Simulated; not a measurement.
Molecular dynamics, with input and output: C$_{2}$H$_{6}$BNOSSi (part 1 of 2)

- system: C$_{2}$H$_{6}$BNOSSi
- method: UHF/STO-3G

It belongs to a series of runs on one base structure; here: dynamics from the last frame of an earlier run. Figures and captions count atoms from 1; the log counts them from 0 in places.

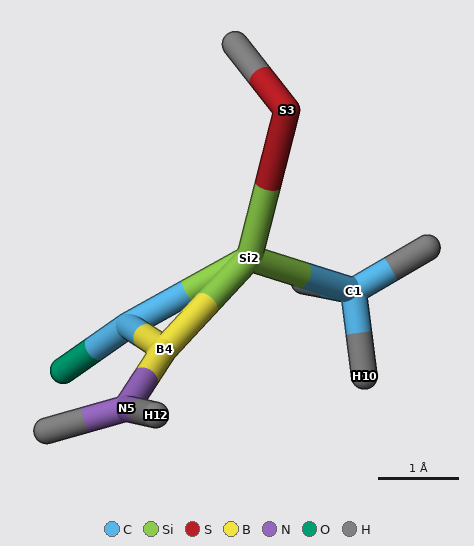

Fig. 1: The starting structure (stick view, seen at a tilt; atoms are numbered from 1 in the order of the input).

**The input**
```yaml
crystal:
  periodic: [false, false, false]
  atoms:
    - { symbol: C, position_ang: [-0.616552, -1.835427, 0.786975] }
    - { symbol: Si, position_ang: [0.424537, -0.542503, -0.155741] }
    - { symbol: S, position_ang: [2.501599, -1.074389, -0.100691] }
    - { symbol: B, position_ang: [0.1044, 1.276575, -0.429504] }
    - { symbol: "N", position_ang: [0.15064, 2.630749, -0.318418] }
    - { symbol: C, position_ang: [-0.597785, 0.314972, -1.333923] }
    - { symbol: O, position_ang: [-1.678096, 0.338373, -2.117963] }
    - { symbol: H, position_ang: [-1.129392, -2.247961, -0.055779] }
    - { symbol: H, position_ang: [-0.170333, -2.592798, 1.408928] }
    - { symbol: H, position_ang: [-1.383746, -1.265847, 1.294005] }
    - { symbol: H, position_ang: [2.572731, -1.804431, -1.184192] }
    - { symbol: H, position_ang: [0.763356, 3.235115, 0.325369] }
    - { symbol: H, position_ang: [-0.277815, 3.081027, -1.167232] }
magnetization:
  spin_polarized: true
basis:
  gaussian: { orbitals: STO-3G }
hamiltonian:
  xc: hf
md:
  timestep: 0.5
  n_steps: 150
  ensemble: nve
  temperature: 700.0
  initial_velocities: maxwell_boltzmann
  seed: 51805
```

Run on 1 thread of Arm Neoverse V2, 24 GiB of memory available, shared host.

Launched with:
```bash
dft run input.yaml --threads 1 --pin off --max-ram 2048MiB --backend cpu --events-out ev --progress --plain --runs-dir out
```

**Log**
```
Engine: dft, aarch64-unknown-linux-gnu
Functional definition: HF
  exchange = exact_x
  correlation = 0
687 factors; integrals over basis functions are off by at most 2.3e-5 eV
mean field evaluation 1: about -24727.3280 eV, gradient 2.7e1 eV
mean field evaluation 2: about -24727.4630 eV, gradient 2.7e1 eV
mean field evaluation 4: about -24733.6782 eV, gradient 2.8e0 eV
mean field evaluation 8: about -24733.8428 eV, gradient 8.4e-2 eV
mean field evaluation 16: about -24733.8440 eV, gradient 6.8e-1 eV
mean field evaluation 32: about -24734.5806 eV, gradient 1.1e-1 eV
mean field evaluation 64: about -24734.2806 eV, gradient 6.9e-1 eV
mean field evaluation 96: about -24720.9408 eV, gradient 1.2e1 eV
mean field -24734.72029787 eV, -908.9842051511 hartree, gradient 1.1e-5 eV, S^2 0.665779; 5 other end points of the search recorded, 0 dependent functions left out
the calculation of the forces begins
reference -24734.72029787 eV, -908.9842051511 hartree; 34, 34 occupied and 15, 15 virtual orbitals, 687 factors
md step     0: t =     0.00 fs  T =   700.0 K  F+E_penalty+E_count = -24734.72029787 eV  E_kin = 0.995302 eV  conserved = -24733.72499588 eV  (230 SCF iters)
these checks for a lower state are left out or cut short: starts, cluster_reference, orbital_swaps, neighbouring_geometries, increment
687 factors; integrals over basis functions are off by at most 2.3e-5 eV
mean field -24734.75884052 eV, -908.9856215674 hartree, gradient 7.6e-6 eV, S^2 0.669774; 0 other end points of the search recorded, 0 dependent functions left out
the calculation of the forces begins
reference -24734.75884052 eV, -908.9856215674 hartree; 34, 34 occupied and 15, 15 virtual orbitals, 687 factors
md step     1: t =     0.50 fs  T =   726.7 K  F+E_penalty+E_count = -24734.75884052 eV  E_kin = 1.033270 eV  conserved = -24733.72557028 eV  (47 SCF iters)
[... from here on the SCF iterations and repeated set-up lines of each step are left out, up to the last step ...]
md step     2: t =     1.00 fs  T =   732.3 K  F+E_penalty+E_count = -24734.76612503 eV  E_kin = 1.041172 eV  conserved = -24733.72495259 eV  (47 SCF iters)
md step     3: t =     1.50 fs  T =   723.7 K  F+E_penalty+E_count = -24734.75229166 eV  E_kin = 1.028964 eV  conserved = -24733.72332757 eV  (45 SCF iters)
md step     4: t =     2.00 fs  T =   717.7 K  F+E_penalty+E_count = -24734.74226641 eV  E_kin = 1.020452 eV  conserved = -24733.72181424 eV  (45 SCF iters)
md step     5: t =     2.50 fs  T =   729.3 K  F+E_penalty+E_count = -24734.75871147 eV  E_kin = 1.036950 eV  conserved = -24733.72176099 eV  (45 SCF iters)
md step     6: t =     3.00 fs  T =   759.6 K  F+E_penalty+E_count = -24734.80307862 eV  E_kin = 1.079984 eV  conserved = -24733.72309474 eV  (45 SCF iters)
md step     7: t =     3.50 fs  T =   796.4 K  F+E_penalty+E_count = -24734.85668848 eV  E_kin = 1.132314 eV  conserved = -24733.72437434 eV  (45 SCF iters)
md step     8: t =     4.00 fs  T =   826.7 K  F+E_penalty+E_count = -24734.90027861 eV  E_kin = 1.175416 eV  conserved = -24733.72486259 eV  (45 SCF iters)
md step     9: t =     4.50 fs  T =   843.8 K  F+E_penalty+E_count = -24734.92484553 eV  E_kin = 1.199751 eV  conserved = -24733.72509411 eV  (45 SCF iters)
md step    10: t =     5.00 fs  T =   844.3 K  F+E_penalty+E_count = -24734.92576230 eV  E_kin = 1.200440 eV  conserved = -24733.72532271 eV  (45 SCF iters)
md step    11: t =     5.50 fs  T =   826.2 K  F+E_penalty+E_count = -24734.89969290 eV  E_kin = 1.174727 eV  conserved = -24733.72496606 eV  (48 SCF iters)
md step    12: t =     6.00 fs  T =   793.6 K  F+E_penalty+E_count = -24734.85211817 eV  E_kin = 1.128401 eV  conserved = -24733.72371740 eV  (47 SCF iters)
md step    13: t =     6.50 fs  T =   758.9 K  F+E_penalty+E_count = -24734.80121884 eV  E_kin = 1.078989 eV  conserved = -24733.72222943 eV  (47 SCF iters)
md step    14: t =     7.00 fs  T =   736.3 K  F+E_penalty+E_count = -24734.76848530 eV  E_kin = 1.046953 eV  conserved = -24733.72153198 eV  (45 SCF iters)
md step    15: t =     7.50 fs  T =   732.6 K  F+E_penalty+E_count = -24734.76382859 eV  E_kin = 1.041724 eV  conserved = -24733.72210427 eV  (44 SCF iters)
md step    16: t =     8.00 fs  T =   741.9 K  F+E_penalty+E_count = -24734.77844904 eV  E_kin = 1.054884 eV  conserved = -24733.72356480 eV  (44 SCF iters)
md step    17: t =     8.50 fs  T =   749.3 K  F+E_penalty+E_count = -24734.79043317 eV  E_kin = 1.065418 eV  conserved = -24733.72501527 eV  (44 SCF iters)
md step    18: t =     9.00 fs  T =   740.5 K  F+E_penalty+E_count = -24734.77844337 eV  E_kin = 1.052899 eV  conserved = -24733.72554391 eV  (43 SCF iters)
md step    19: t =     9.50 fs  T =   711.0 K  F+E_penalty+E_count = -24734.73565638 eV  E_kin = 1.010944 eV  conserved = -24733.72471229 eV  (45 SCF iters)
md step    20: t =    10.00 fs  T =   670.1 K  F+E_penalty+E_count = -24734.67590935 eV  E_kin = 0.952852 eV  conserved = -24733.72305749 eV  (45 SCF iters)
md step    21: t =    10.50 fs  T =   635.1 K  F+E_penalty+E_count = -24734.62496851 eV  E_kin = 0.903010 eV  conserved = -24733.72195854 eV  (45 SCF iters)
md step    22: t =    11.00 fs  T =   617.6 K  F+E_penalty+E_count = -24734.60032742 eV  E_kin = 0.878106 eV  conserved = -24733.72222104 eV  (45 SCF iters)
md step    23: t =    11.50 fs  T =   616.6 K  F+E_penalty+E_count = -24734.59982159 eV  E_kin = 0.876776 eV  conserved = -24733.72304561 eV  (44 SCF iters)
md step    24: t =    12.00 fs  T =   625.3 K  F+E_penalty+E_count = -24734.61238208 eV  E_kin = 0.889079 eV  conserved = -24733.72330302 eV  (44 SCF iters)
md step    25: t =    12.50 fs  T =   639.6 K  F+E_penalty+E_count = -24734.63272973 eV  E_kin = 0.909353 eV  conserved = -24733.72337638 eV  (48 SCF iters)
md step    26: t =    13.00 fs  T =   656.5 K  F+E_penalty+E_count = -24734.65751296 eV  E_kin = 0.933468 eV  conserved = -24733.72404506 eV  (49 SCF iters)
md step    27: t =    13.50 fs  T =   668.8 K  F+E_penalty+E_count = -24734.67580854 eV  E_kin = 0.950950 eV  conserved = -24733.72485863 eV  (47 SCF iters)
md step    28: t =    14.00 fs  T =   668.7 K  F+E_penalty+E_count = -24734.67548972 eV  E_kin = 0.950776 eV  conserved = -24733.72471403 eV  (48 SCF iters)
md step    29: t =    14.50 fs  T =   657.8 K  F+E_penalty+E_count = -24734.65859957 eV  E_kin = 0.935273 eV  conserved = -24733.72332657 eV  (48 SCF iters)
md step    30: t =    15.00 fs  T =   649.9 K  F+E_penalty+E_count = -24734.64555294 eV  E_kin = 0.924035 eV  conserved = -24733.72151797 eV  (48 SCF iters)
md step    31: t =    15.50 fs  T =   662.9 K  F+E_penalty+E_count = -24734.66307089 eV  E_kin = 0.942556 eV  conserved = -24733.72051502 eV  (46 SCF iters)
md step    32: t =    16.00 fs  T =   706.6 K  F+E_penalty+E_count = -24734.72580585 eV  E_kin = 1.004733 eV  conserved = -24733.72107254 eV  (47 SCF iters)
md step    33: t =    16.50 fs  T =   775.1 K  F+E_penalty+E_count = -24734.82503143 eV  E_kin = 1.102102 eV  conserved = -24733.72292929 eV  (49 SCF iters)
md step    34: t =    17.00 fs  T =   849.3 K  F+E_penalty+E_count = -24734.93254957 eV  E_kin = 1.207568 eV  conserved = -24733.72498153 eV  (48 SCF iters)
md step    35: t =    17.50 fs  T =   908.0 K  F+E_penalty+E_count = -24735.01714957 eV  E_kin = 1.291049 eV  conserved = -24733.72610030 eV  (48 SCF iters)
md step    36: t =    18.00 fs  T =   939.3 K  F+E_penalty+E_count = -24735.06151387 eV  E_kin = 1.335553 eV  conserved = -24733.72596099 eV  (49 SCF iters)
md step    37: t =    18.50 fs  T =   944.0 K  F+E_penalty+E_count = -24735.06740470 eV  E_kin = 1.342262 eV  conserved = -24733.72514226 eV  (48 SCF iters)
md step    38: t =    19.00 fs  T =   930.9 K  F+E_penalty+E_count = -24735.04789366 eV  E_kin = 1.323643 eV  conserved = -24733.72425072 eV  (48 SCF iters)
md step    39: t =    19.50 fs  T =   911.3 K  F+E_penalty+E_count = -24735.01883608 eV  E_kin = 1.295676 eV  conserved = -24733.72316033 eV  (48 SCF iters)
md step    40: t =    20.00 fs  T =   898.4 K  F+E_penalty+E_count = -24734.99921067 eV  E_kin = 1.277365 eV  conserved = -24733.72184612 eV  (47 SCF iters)
md step    41: t =    20.50 fs  T =   905.6 K  F+E_penalty+E_count = -24735.00912155 eV  E_kin = 1.287609 eV  conserved = -24733.72151254 eV  (48 SCF iters)
md step    42: t =    21.00 fs  T =   934.7 K  F+E_penalty+E_count = -24735.05230718 eV  E_kin = 1.329062 eV  conserved = -24733.72324488 eV  (48 SCF iters)
md step    43: t =    21.50 fs  T =   967.8 K  F+E_penalty+E_count = -24735.10207575 eV  E_kin = 1.376118 eV  conserved = -24733.72595762 eV  (48 SCF iters)
md step    44: t =    22.00 fs  T =   977.4 K  F+E_penalty+E_count = -24735.11717184 eV  E_kin = 1.389727 eV  conserved = -24733.72744438 eV  (46 SCF iters)
md step    45: t =    22.50 fs  T =   947.4 K  F+E_penalty+E_count = -24735.07380610 eV  E_kin = 1.347080 eV  conserved = -24733.72672637 eV  (46 SCF iters)
md step    46: t =    23.00 fs  T =   884.0 K  F+E_penalty+E_count = -24734.98140078 eV  E_kin = 1.256987 eV  conserved = -24733.72441329 eV  (45 SCF iters)
md step    47: t =    23.50 fs  T =   810.8 K  F+E_penalty+E_count = -24734.87465929 eV  E_kin = 1.152908 eV  conserved = -24733.72175145 eV  (43 SCF iters)
md step    48: t =    24.00 fs  T =   755.8 K  F+E_penalty+E_count = -24734.79452628 eV  E_kin = 1.074594 eV  conserved = -24733.71993261 eV  (47 SCF iters)
md step    49: t =    24.50 fs  T =   738.1 K  F+E_penalty+E_count = -24734.76924712 eV  E_kin = 1.049507 eV  conserved = -24733.71973975 eV  (46 SCF iters)
md step    50: t =    25.00 fs  T =   760.1 K  F+E_penalty+E_count = -24734.80200634 eV  E_kin = 1.080785 eV  conserved = -24733.72122109 eV  (47 SCF iters)
md step    51: t =    25.50 fs  T =   806.4 K  F+E_penalty+E_count = -24734.87016566 eV  E_kin = 1.146537 eV  conserved = -24733.72362861 eV  (48 SCF iters)
md step    52: t =    26.00 fs  T =   851.5 K  F+E_penalty+E_count = -24734.93660942 eV  E_kin = 1.210704 eV  conserved = -24733.72590557 eV  (45 SCF iters)
md step    53: t =    26.50 fs  T =   871.2 K  F+E_penalty+E_count = -24734.96604422 eV  E_kin = 1.238771 eV  conserved = -24733.72727351 eV  (46 SCF iters)
md step    54: t =    27.00 fs  T =   851.4 K  F+E_penalty+E_count = -24734.93780317 eV  E_kin = 1.210559 eV  conserved = -24733.72724458 eV  (46 SCF iters)
md step    55: t =    27.50 fs  T =   793.9 K  F+E_penalty+E_count = -24734.85416501 eV  E_kin = 1.128760 eV  conserved = -24733.72540491 eV  (46 SCF iters)
md step    56: t =    28.00 fs  T =   719.9 K  F+E_penalty+E_count = -24734.74564092 eV  E_kin = 1.023537 eV  conserved = -24733.72210414 eV  (47 SCF iters)
md step    57: t =    28.50 fs  T =   663.6 K  F+E_penalty+E_count = -24734.66306155 eV  E_kin = 0.943596 eV  conserved = -24733.71946539 eV  (45 SCF iters)
md step    58: t =    29.00 fs  T =   650.9 K  F+E_penalty+E_count = -24734.64534649 eV  E_kin = 0.925469 eV  conserved = -24733.71987768 eV  (45 SCF iters)
md step    59: t =    29.50 fs  T =   677.4 K  F+E_penalty+E_count = -24734.68603447 eV  E_kin = 0.963115 eV  conserved = -24733.72291918 eV  (45 SCF iters)
md step    60: t =    30.00 fs  T =   712.8 K  F+E_penalty+E_count = -24734.73928124 eV  E_kin = 1.013435 eV  conserved = -24733.72584623 eV  (46 SCF iters)
md step    61: t =    30.50 fs  T =   725.9 K  F+E_penalty+E_count = -24734.75899240 eV  E_kin = 1.032193 eV  conserved = -24733.72679957 eV  (46 SCF iters)
md step    62: t =    31.00 fs  T =   704.6 K  F+E_penalty+E_count = -24734.72771957 eV  E_kin = 1.001857 eV  conserved = -24733.72586260 eV  (45 SCF iters)
md step    63: t =    31.50 fs  T =   656.8 K  F+E_penalty+E_count = -24734.65778670 eV  E_kin = 0.933835 eV  conserved = -24733.72395136 eV  (46 SCF iters)
md step    64: t =    32.00 fs  T =   602.3 K  F+E_penalty+E_count = -24734.57827018 eV  E_kin = 0.856393 eV  conserved = -24733.72187680 eV  (47 SCF iters)
md step    65: t =    32.50 fs  T =   563.8 K  F+E_penalty+E_count = -24734.52188431 eV  E_kin = 0.801660 eV  conserved = -24733.72022475 eV  (46 SCF iters)
md step    66: t =    33.00 fs  T =   559.3 K  F+E_penalty+E_count = -24734.51482985 eV  E_kin = 0.795305 eV  conserved = -24733.71952492 eV  (49 SCF iters)
md step    67: t =    33.50 fs  T =   596.3 K  F+E_penalty+E_count = -24734.56800280 eV  E_kin = 0.847789 eV  conserved = -24733.72021405 eV  (47 SCF iters)
md step    68: t =    34.00 fs  T =   666.8 K  F+E_penalty+E_count = -24734.67042322 eV  E_kin = 0.948081 eV  conserved = -24733.72234215 eV  (48 SCF iters)
md step    69: t =    34.50 fs  T =   748.2 K  F+E_penalty+E_count = -24734.78916827 eV  E_kin = 1.063876 eV  conserved = -24733.72529269 eV  (47 SCF iters)
md step    70: t =    35.00 fs  T =   810.3 K  F+E_penalty+E_count = -24734.87979859 eV  E_kin = 1.152070 eV  conserved = -24733.72772885 eV  (48 SCF iters)
md step    71: t =    35.50 fs  T =   829.7 K  F+E_penalty+E_count = -24734.90761739 eV  E_kin = 1.179667 eV  conserved = -24733.72795018 eV  (47 SCF iters)
md step    72: t =    36.00 fs  T =   807.2 K  F+E_penalty+E_count = -24734.87284674 eV  E_kin = 1.147658 eV  conserved = -24733.72518892 eV  (47 SCF iters)
md step    73: t =    36.50 fs  T =   772.3 K  F+E_penalty+E_count = -24734.81942841 eV  E_kin = 1.098074 eV  conserved = -24733.72135409 eV  (45 SCF iters)
md step    74: t =    37.00 fs  T =   763.0 K  F+E_penalty+E_count = -24734.80490251 eV  E_kin = 1.084849 eV  conserved = -24733.72005371 eV  (45 SCF iters)
md step    75: t =    37.50 fs  T =   792.3 K  F+E_penalty+E_count = -24734.84884998 eV  E_kin = 1.126558 eV  conserved = -24733.72229190 eV  (46 SCF iters)
md step    76: t =    38.00 fs  T =   839.1 K  F+E_penalty+E_count = -24734.91842217 eV  E_kin = 1.193067 eV  conserved = -24733.72535501 eV  (46 SCF iters)
md step    77: t =    38.50 fs  T =   871.6 K  F+E_penalty+E_count = -24734.96590825 eV  E_kin = 1.239240 eV  conserved = -24733.72666813 eV  (44 SCF iters)
md step    78: t =    39.00 fs  T =   873.1 K  F+E_penalty+E_count = -24734.96741287 eV  E_kin = 1.241368 eV  conserved = -24733.72604517 eV  (46 SCF iters)
md step    79: t =    39.50 fs  T =   846.9 K  F+E_penalty+E_count = -24734.92871079 eV  E_kin = 1.204154 eV  conserved = -24733.72455654 eV  (46 SCF iters)
md step    80: t =    40.00 fs  T =   807.2 K  F+E_penalty+E_count = -24734.87084696 eV  E_kin = 1.147755 eV  conserved = -24733.72309188 eV  (46 SCF iters)
md step    81: t =    40.50 fs  T =   769.7 K  F+E_penalty+E_count = -24734.81639876 eV  E_kin = 1.094430 eV  conserved = -24733.72196916 eV  (45 SCF iters)
md step    82: t =    41.00 fs  T =   747.1 K  F+E_penalty+E_count = -24734.78352059 eV  E_kin = 1.062309 eV  conserved = -24733.72121138 eV  (45 SCF iters)
md step    83: t =    41.50 fs  T =   748.0 K  F+E_penalty+E_count = -24734.78449554 eV  E_kin = 1.063545 eV  conserved = -24733.72095062 eV  (46 SCF iters)
md step    84: t =    42.00 fs  T =   774.7 K  F+E_penalty+E_count = -24734.82313667 eV  E_kin = 1.101552 eV  conserved = -24733.72158469 eV  (45 SCF iters)
md step    85: t =    42.50 fs  T =   819.8 K  F+E_penalty+E_count = -24734.88910328 eV  E_kin = 1.165684 eV  conserved = -24733.72341941 eV  (44 SCF iters)
md step    86: t =    43.00 fs  T =   864.1 K  F+E_penalty+E_count = -24734.95455536 eV  E_kin = 1.228598 eV  conserved = -24733.72595751 eV  (45 SCF iters)
md step    87: t =    43.50 fs  T =   883.1 K  F+E_penalty+E_count = -24734.98320361 eV  E_kin = 1.255668 eV  conserved = -24733.72753555 eV  (45 SCF iters)
md step    88: t =    44.00 fs  T =   864.5 K  F+E_penalty+E_count = -24734.95552466 eV  E_kin = 1.229210 eV  conserved = -24733.72631476 eV  (44 SCF iters)
md step    89: t =    44.50 fs  T =   823.7 K  F+E_penalty+E_count = -24734.89389486 eV  E_kin = 1.171241 eV  conserved = -24733.72265396 eV  (45 SCF iters)
md step    90: t =    45.00 fs  T =   797.7 K  F+E_penalty+E_count = -24734.85420988 eV  E_kin = 1.134214 eV  conserved = -24733.71999564 eV  (45 SCF iters)
md step    91: t =    45.50 fs  T =   812.2 K  F+E_penalty+E_count = -24734.87588184 eV  E_kin = 1.154847 eV  conserved = -24733.72103456 eV  (45 SCF iters)
md step    92: t =    46.00 fs  T =   858.0 K  F+E_penalty+E_count = -24734.94413414 eV  E_kin = 1.220002 eV  conserved = -24733.72413252 eV  (44 SCF iters)
md step    93: t =    46.50 fs  T =   904.1 K  F+E_penalty+E_count = -24735.01173360 eV  E_kin = 1.285569 eV  conserved = -24733.72616449 eV  (44 SCF iters)
md step    94: t =    47.00 fs  T =   926.8 K  F+E_penalty+E_count = -24735.04400347 eV  E_kin = 1.317776 eV  conserved = -24733.72622759 eV  (45 SCF iters)
md step    95: t =    47.50 fs  T =   921.4 K  F+E_penalty+E_count = -24735.03534417 eV  E_kin = 1.310166 eV  conserved = -24733.72517817 eV  (261 SCF iters)
md step    96: t =    48.00 fs  T =   896.8 K  F+E_penalty+E_count = -24734.99900757 eV  E_kin = 1.275096 eV  conserved = -24733.72391117 eV  (43 SCF iters)
md step    97: t =    48.50 fs  T =   865.7 K  F+E_penalty+E_count = -24734.95367386 eV  E_kin = 1.230854 eV  conserved = -24733.72282034 eV  (43 SCF iters)
md step    98: t =    49.00 fs  T =   840.0 K  F+E_penalty+E_count = -24734.91645642 eV  E_kin = 1.194424 eV  conserved = -24733.72203212 eV  (40 SCF iters)
md step    99: t =    49.50 fs  T =   828.8 K  F+E_penalty+E_count = -24734.90009568 eV  E_kin = 1.178429 eV  conserved = -24733.72166646 eV  (43 SCF iters)
md step   100: t =    50.00 fs  T =   836.0 K  F+E_penalty+E_count = -24734.91064504 eV  E_kin = 1.188711 eV  conserved = -24733.72193444 eV  (44 SCF iters)
md step   101: t =    50.50 fs  T =   858.8 K  F+E_penalty+E_count = -24734.94421152 eV  E_kin = 1.221158 eV  conserved = -24733.72305313 eV  (44 SCF iters)
md step   102: t =    51.00 fs  T =   885.7 K  F+E_penalty+E_count = -24734.98425321 eV  E_kin = 1.259364 eV  conserved = -24733.72488950 eV  (44 SCF iters)
md step   103: t =    51.50 fs  T =   899.1 K  F+E_penalty+E_count = -24735.00482691 eV  E_kin = 1.278373 eV  conserved = -24733.72645350 eV  (44 SCF iters)
md step   104: t =    52.00 fs  T =   886.3 K  F+E_penalty+E_count = -24734.98629053 eV  E_kin = 1.260202 eV  conserved = -24733.72608882 eV  (43 SCF iters)
md step   105: t =    52.50 fs  T =   854.5 K  F+E_penalty+E_count = -24734.93840129 eV  E_kin = 1.215035 eV  conserved = -24733.72336661 eV  (44 SCF iters)
md step   106: t =    53.00 fs  T =   831.4 K  F+E_penalty+E_count = -24734.90308774 eV  E_kin = 1.182141 eV  conserved = -24733.72094626 eV  (47 SCF iters)
md step   107: t =    53.50 fs  T =   839.1 K  F+E_penalty+E_count = -24734.91497113 eV  E_kin = 1.193023 eV  conserved = -24733.72194834 eV  (47 SCF iters)
md step   108: t =    54.00 fs  T =   867.5 K  F+E_penalty+E_count = -24734.95868778 eV  E_kin = 1.233443 eV  conserved = -24733.72524430 eV  (46 SCF iters)
md step   109: t =    54.50 fs  T =   884.3 K  F+E_penalty+E_count = -24734.98441054 eV  E_kin = 1.257286 eV  conserved = -24733.72712468 eV  (46 SCF iters)
md step   110: t =    55.00 fs  T =   867.8 K  F+E_penalty+E_count = -24734.96016202 eV  E_kin = 1.233936 eV  conserved = -24733.72622646 eV  (47 SCF iters)
md step   111: t =    55.50 fs  T =   823.2 K  F+E_penalty+E_count = -24734.89442534 eV  E_kin = 1.170479 eV  conserved = -24733.72394619 eV  (46 SCF iters)
md step   112: t =    56.00 fs  T =   771.2 K  F+E_penalty+E_count = -24734.81855258 eV  E_kin = 1.096524 eV  conserved = -24733.72202825 eV  (46 SCF iters)
md step   113: t =    56.50 fs  T =   731.3 K  F+E_penalty+E_count = -24734.76103978 eV  E_kin = 1.039830 eV  conserved = -24733.72121018 eV  (46 SCF iters)
md step   114: t =    57.00 fs  T =   712.9 K  F+E_penalty+E_count = -24734.73504347 eV  E_kin = 1.013701 eV  conserved = -24733.72134271 eV  (46 SCF iters)
md step   115: t =    57.50 fs  T =   715.5 K  F+E_penalty+E_count = -24734.73927497 eV  E_kin = 1.017290 eV  conserved = -24733.72198470 eV  (47 SCF iters)
```

Timing: the run behind this (13 atoms in its input) took 3.8 min of wall time on one thread of Arm Neoverse V2. The machine was shared, and the program was a development build.
